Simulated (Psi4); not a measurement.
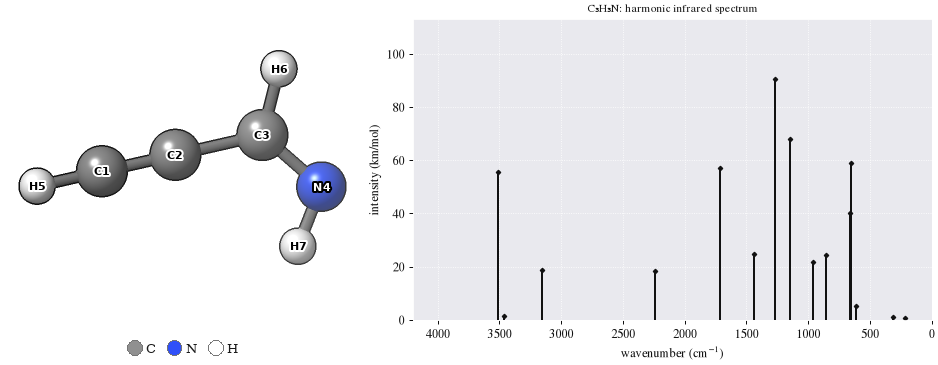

Infrared spectrum of C₃H₃N, SMILES C#C/C=N\[H]. Unscaled harmonic wavenumbers and double-harmonic intensities, PBE0/6-31G(d), Psi4 1.11, at a geometry relaxed at this level, isolated molecule.

Q: Which is the highest mode?

A: 3508.3 cm⁻¹ (55.5 km/mol).

Q: Which lines are the most intense?

A: 1265.5 cm⁻¹ (90.4 km/mol), 1148.0 cm⁻¹ (68.0 km/mol) and 652.3 cm⁻¹ (58.8 km/mol).

Q: List the modes.

A:
```
  cm⁻¹  km/mol
 217.4     0.7
 315.2     1.0
 607.9     5.3
 652.3    58.8
 662.6    40.0
 857.3    24.3
 962.4    21.8
1148.0    68.0
1265.5    90.4
1439.2    24.6
1710.6    57.2
2239.5    18.3
3154.9    18.7
3466.5     1.5
3508.3    55.5
```

Caveats: double-zeta basis.

Time and hardware: the Psi4 run behind this (7 atoms in its input) took 3.4 min of wall time on one thread of Intel Xeon Platinum 8375C (Ice Lake). The host was shared, so the time is rough.
